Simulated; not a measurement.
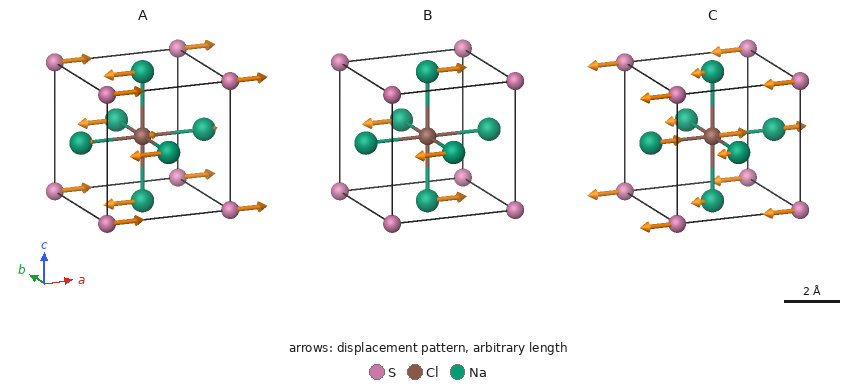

Modes of crystalline Na₃SCl (a generated structure) at a fixed volume, space group Pm-3m (No. 221), at the zone centre (one member of each degenerate set). The orange arrows give the relative displacements of the atoms. Style: ball-and-stick. Shown: the cell of the calculation, slightly off an axis. Only the shorter bonds are drawn.

All numbers below come from DFT LDA, scalar-relativistic, plane waves, PAW.

Frequencies are those without the non-analytic (LO–TO) term.

Give the symmetry species and the selection rules of each.

A is T₁u, infrared-active by symmetry (127i cm⁻¹). B is T₂u, silent by symmetry (neither infrared- nor Raman-active) (101i cm⁻¹). C is T₁u, infrared-active by symmetry (113 cm⁻¹). The crystal has a centre of inversion, so no mode is both.

Run time: the LDA phonon run behind this took 5.8 min (wall time) on one thread (processor not recorded). Launch command: `dft run input.yaml --threads 1 --pin off --max-ram 1280MiB --backend cpu --events-out ev --progress --plain --runs-dir out`. The program was a development build.
